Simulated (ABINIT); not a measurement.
Fields calculation, with input and output: PbHNO4 (part 1 of 3)

- system: PbHNO4 (14 atoms in the cell)
- method: Kohn-Sham DFT of a periodic cell, PBE, unnamed-code PAW PBE generated set soft_1, frozen core, no spin polarisation (ABINIT 10.8.3)

The structure was built on a prototype by a generator; it need not be a known phase.

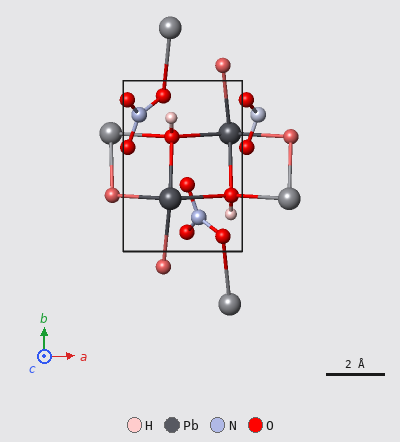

*The structure as given in the input (ball-and-stick view of the cell of the calculation, along the c axis; neighbours outside the cell are drawn fainter). An atom can appear more than once, as a periodic image.*

Input file
```
# Pseudopotentials
pp_dirpath "./"
pseudos "H.GGA_PBE-dft_soft_1.xml, Pb.GGA_PBE-dft_soft_1.xml, N.GGA_PBE-dft_soft_1.xml, O.GGA_PBE-dft_soft_1.xml"

# Structure
acell 3*1.0 Angstrom
rprim
     4.1204000000    -0.0008100000    -0.0112000000
     0.0040400000     6.4272200000     0.0536000000
     0.0279100000     3.2070700000     7.7499400000
ntypat 4
znucl 1 82 7 8
natom 14
typat 1 1 2 2 3 3 4 4 4 4 4 4 4 4
xred
     0.9036600000     0.2182100000     0.4885100000
     0.4033700000     0.7817700000     0.5114200000
     0.3945500000     0.3086300000     0.7072500000
     0.8948900000     0.6913500000     0.2926600000
     0.6340900000     0.1999000000     0.2073000000
     0.1338600000     0.8001200000     0.7927500000
     0.9082900000     0.3286600000     0.5436900000
     0.5379200000     0.3907600000     0.1949700000
     0.5348300000     0.1127900000     0.1060200000
     0.8371800000     0.0888700000     0.3267200000
     0.4081700000     0.6713200000     0.4562400000
     0.0377400000     0.6092400000     0.8052000000
     0.0342900000     0.8873700000     0.8939700000
     0.3371600000     0.9110100000     0.6733000000
chkprim 0
chksymtnons 0
tolsym 1.0e-6

# Plane-wave basis
ecut 16.0
pawecutdg 32.0
pawxcdev 0
pawovlp -1

# k points
kptopt 1
ngkpt 4 2 2
nshiftk 1
shiftk 0.0 0.0 0.0

# Exchange and correlation
ixc 11

# Bands and occupations
nband 53
occopt 3
tsmear 0.05 eV

# SCF cycle
nstep 100
tolvrs 1.0e-9

# Output
iomode 3
prtwf 0
prteig 0
prtebands 0
enunit 1
prtvol 2
prtden 1
prtvha 1
prtvclmb 1
prtpot 1
```

Machine: 4 threads of Arm Neoverse V2, 24 GiB of memory available, shared host.

Run as:
```bash
mpirun --bind-to none -np 4 abinit run.abi > log 2>&1
```

What the program printed
```
.Version 10.8.3 of ABINIT
 Symmetries : space group P1 (#  1); Bravais aP (primitive triclinic)
================================================================================
 Values of the parameters that define the memory need of the present run
     intxc =       0    ionmov =       0      iscf =      17    lmnmax =      25
     lnmax =       7     mgfft =      60  mpssoang =       4    mqgrid =    3717
     natom =      14  nloc_mem =       2    nspden =       1   nspinor =       1
    nsppol =       1      nsym =       1    n1xccc =       1    ntypat =       4
    occopt =       3   xclevel =       2
       mpw =        4230          nfft =       81000          nkpt =          12
Pmy_natom=         4
 PAW method is used; the additional fine FFT grid is defined by:
   mgfftf=        90    nfftf =    230400
================================================================================
================================================================================

--------------------------------------------------------------------------------
------------- Echo of variables that govern the present computation ------------
--------------------------------------------------------------------------------
 -outvars: echo values of preprocessed input variables --------
            acell      1.8897261259E+00  1.8897261259E+00  1.8897261259E+00 Bohr
              amu      1.00794000E+00  2.07200000E+02  1.40067400E+01
                       1.59994000E+01
          chkprim           0
      chksymtnons           0
             ecut      1.60000000E+01 Hartree
           enunit           1
              ixc          11
         kptrlatt        4    0    0      0    2    0      0    0    2
          kptrlen      2.42922206E+01
            natom          14
            nband          53
            ngfft          30      45      60
          ngfftdg          40      64      90
             nkpt          12
            nstep         100
             nsym           1
           ntypat           4
           occopt           3
        pawecutdg      3.20000000E+01 Hartree
          pawovlp     -1.0000000000E+00
         pawxcdev           0
        prtebands           0
           prteig           0
           prtpot           1
         prtvclmb           1
           prtvha           1
           prtvol           2
            prtwf           0
            rprim      4.1204000000E+00 -8.1000000000E-04 -1.1200000000E-02
                       4.0400000000E-03  6.4272200000E+00  5.3600000000E-02
                       2.7910000000E-02  3.2070700000E+00  7.7499400000E+00
          spgroup           1
           tolsym      1.00000000E-06
           tolvrs      1.00000000E-09
           tsmear      1.83746611E-03 Hartree
            typat      1  1  2  2  3  3  4  4  4  4  4  4  4  4
           useylm           1
           xangst      3.7379565465E+00  2.9684374773E+00  3.7874982534E+00
                       1.6794778310E+00  6.6644407891E+00  4.0008594428E+00
                       1.6466900327E+00  4.2515135806E+00  5.4932686730E+00
                       3.6982659506E+00  5.3813147923E+00  2.2951310324E+00
                       2.6192977750E+00  1.9491132761E+00  1.6101753940E+00
                       5.7691488130E-01  7.6848435823E+00  6.1851521350E+00
                       3.7590202903E+00  3.8552862986E+00  4.2210082066E+00
                       2.2234658511E+00  3.1363472099E+00  1.5259258338E+00
                       2.2071282218E+00  1.0645064929E+00  8.2170408680E-01
                       3.4589942620E+00  1.6183228360E+00  2.5274474128E+00
                       1.6972694592E+00  5.7775843295E+00  3.5672438736E+00
                       1.8043835760E-01  6.4980217074E+00  6.2724842640E+00
                       1.6982419350E-01  8.5703188044E+00  6.9753928458E+00
                       1.4117063474E+00  8.0143088236E+00  5.2630885460E+00
            xcart      7.0637141434E+00  5.6095338540E+00  7.1573344013E+00
                       3.1737531351E+00  1.2593967874E+01  7.5605286151E+00
                       3.1117931761E+00  8.0341962879E+00  1.0380773328E+01
                       6.9887097874E+00  1.0169211155E+01  4.3371690743E+00
                       4.9497554369E+00  3.6832902802E+00  3.0427905093E+00
                       1.0902111236E+00  1.4522249691E+01  1.1688243582E+01
                       7.1035188504E+00  7.2854352413E+00  7.9765494857E+00
                       4.2017415089E+00  5.9268372625E+00  2.8835819143E+00
                       4.1708678640E+00  2.0116257308E+00  1.5527956806E+00
                       6.5365518263E+00  3.0581869433E+00  4.7761834078E+00
                       3.2073744398E+00  1.0918052052E+01  6.7411139454E+00
                       3.4097907847E-01  1.2279481387E+01  1.1853277388E+01
                       3.2092121527E-01  1.6195555352E+01  1.3181582099E+01
                       2.6677383668E+00  1.5144848765E+01  9.9457959283E+00
             xred      9.0366000000E-01  2.1821000000E-01  4.8851000000E-01
                       4.0337000000E-01  7.8177000000E-01  5.1142000000E-01
                       3.9455000000E-01  3.0863000000E-01  7.0725000000E-01
                       8.9489000000E-01  6.9135000000E-01  2.9266000000E-01
                       6.3409000000E-01  1.9990000000E-01  2.0730000000E-01
                       1.3386000000E-01  8.0012000000E-01  7.9275000000E-01
                       9.0829000000E-01  3.2866000000E-01  5.4369000000E-01
                       5.3792000000E-01  3.9076000000E-01  1.9497000000E-01
                       5.3483000000E-01  1.1279000000E-01  1.0602000000E-01
                       8.3718000000E-01  8.8870000000E-02  3.2672000000E-01
                       4.0817000000E-01  6.7132000000E-01  4.5624000000E-01
                       3.7740000000E-02  6.0924000000E-01  8.0520000000E-01
                       3.4290000000E-02  8.8737000000E-01  8.9397000000E-01
                       3.3716000000E-01  9.1101000000E-01  6.7330000000E-01
            znucl        1.00000   82.00000    7.00000    8.00000

================================================================================

 chkinp: Checking input parameters for consistency.

================================================================================
== DATASET  1 ==================================================================

--- !DatasetInfo
iteration_state: {dtset: 1, }
dimensions: {natom: 14, nkpt: 12, mband: 53, nsppol: 1, nspinor: 1, nspden: 1, mpw: 4230, }
cutoff_energies: {ecut:  16.0, pawecutdg:  32.0, }
electrons: {nelect:   8.80000000E+01, charge:   0.00000000E+00, occopt:   3.00000000E+00, tsmear:   1.83746611E-03, }
meta: {optdriver: 0, ionmov: 0, optcell: 0, iscf: 17, paral_kgb: 0, }
...

 Exchange-correlation functional for the present dataset will be:
  GGA: Perdew-Burke-Ernzerhof functional - ixc=11
  J.P.Perdew, K.Burke, M.Ernzerhof, PRL 77, 3865 (1996)

 Real(R)+Recip(G) space primitive vectors, cartesian coordinates (Bohr,Bohr^-1):
 R(1)=  7.7864275 -0.0015307 -0.0211649  G(1)=  0.1284274 -0.0000771 -0.0004306
 R(2)=  0.0076345 12.1456856  0.1012893  G(2)= -0.0000767  0.0826189 -0.0341890
 R(3)=  0.0527423  6.0604840 14.6452641  G(3)=  0.0001861 -0.0005715  0.0685173
 Unit cell volume ucvol=  1.3802575E+03 bohr^3
 Angles (23,13,12)=  6.70415142E+01  8.99575524E+01  8.99765483E+01 degrees

 Coarse grid specifications (used for wave-functions):

 getcut: wavevector=  0.0000  0.0000  0.0000  ngfft=  30  45  60
         ecut(hartree)=     16.000   => boxcut(ratio)=   2.01188

 Fine grid specifications (used for densities):

 getcut: wavevector=  0.0000  0.0000  0.0000  ngfft=  40  64  90
         ecut(hartree)=     32.000   => boxcut(ratio)=   2.01734

--- Pseudopotential description ------------------------------------------------
- pspini: atom type   1  psp file is ./H.GGA_PBE-dft_soft_1.xml
 Pseudopotential format is: paw10
 basis_size (lnmax)=  3 (lmn_size=  5), orbitals=   0   0   1
 Spheres core radius: rc_sph= 1.25477815
 Shapefunction is NUMERIC type: directly read from atomic data file
 Radius for shape functions =  1.25477815
 Compensation charge density is not taken into account in XC energy/potential

- pspini: atom type   2  psp file is ./Pb.GGA_PBE-dft_soft_1.xml
 Pseudopotential format is: paw10
 basis_size (lnmax)=  7 (lmn_size= 25), orbitals=   0   0   1   1   2   2   3
 Spheres core radius: rc_sph= 2.63805767
 Shapefunction is NUMERIC type: directly read from atomic data file
 Radius for shape functions =  2.63805767
 Compensation charge density is not taken into account in XC energy/potential

- pspini: atom type   3  psp file is ./N.GGA_PBE-dft_soft_1.xml
 Pseudopotential format is: paw10
 basis_size (lnmax)=  5 (lmn_size= 13), orbitals=   0   0   1   1   2
 Spheres core radius: rc_sph= 1.93318983
 Shapefunction is NUMERIC type: directly read from atomic data file
 Radius for shape functions =  1.93318983
 Compensation charge density is not taken into account in XC energy/potential

- pspini: atom type   4  psp file is ./O.GGA_PBE-dft_soft_1.xml
 Pseudopotential format is: paw10
 basis_size (lnmax)=  5 (lmn_size= 13), orbitals=   0   0   1   1   2
 Spheres core radius: rc_sph= 1.79523982
 Shapefunction is NUMERIC type: directly read from atomic data file
 Radius for shape functions =  1.79523982
 Compensation charge density is not taken into account in XC energy/potential

   1.20271818E+04                                ecore*ucvol(ha*bohr**3)
--------------------------------------------------------------------------------

================================================================================

--- !BeginCycle
iteration_state: {dtset: 1, }
solver: {iscf: 17, nstep: 100, nline: 4, wfoptalg: 10, }
tolerances: {tolvrs: 1.00E-09, }
...

     iter   Etot(hartree)      deltaE(h)  residm     nres2
 ETOT  1  -271.70584493191    -2.717E+02 4.603E-01 5.576E+01
 ETOT  2  -272.64388285720    -9.380E-01 1.037E-01 2.202E+01
 ETOT  3  -272.59319759142     5.069E-02 6.483E-02 1.955E+00
 ETOT  4  -272.59140957242     1.788E-03 5.207E-02 5.151E-01
 ETOT  5  -272.59123399053     1.756E-04 1.483E-02 4.565E-02
 ETOT  6  -272.59166886067    -4.349E-04 6.919E-03 8.040E-03
 ETOT  7  -272.59174876924    -7.991E-05 3.364E-03 1.551E-03
 ETOT  8  -272.59178459721    -3.583E-05 3.043E-03 1.973E-04
 ETOT  9  -272.59178869211    -4.095E-06 5.345E-03 5.979E-05
 ETOT 10  -272.59178978806    -1.096E-06 3.667E-03 8.617E-06
 ETOT 11  -272.59178998577    -1.977E-07 5.738E-03 1.707E-06
 ETOT 12  -272.59179001607    -3.029E-08 2.406E-03 4.804E-07
 ETOT 13  -272.59179001818    -2.113E-09 2.447E-03 1.611E-07
 ETOT 14  -272.59179001782     3.625E-10 1.122E-03 4.040E-08
 ETOT 15  -272.59179001741     4.091E-10 1.225E-03 1.159E-08
 ETOT 16  -272.59179001724     1.668E-10 4.489E-04 3.488E-09
 ETOT 17  -272.59179001720     3.615E-11 4.014E-04 1.193E-09
 ETOT 18  -272.59179001718     2.046E-11 2.016E-04 2.626E-10

 At SCF step   18       nres2   =  2.63E-10 < tolvrs=  1.00E-09 =>converged.

 Cartesian components of stress tensor (hartree/bohr^3)
  sigma(1 1)=  6.99534148E-06  sigma(3 2)= -8.19834598E-07
  sigma(2 2)=  3.52370374E-06  sigma(3 1)=  9.30231338E-08
  sigma(3 3)=  5.44470797E-06  sigma(2 1)=  3.24167996E-08
```
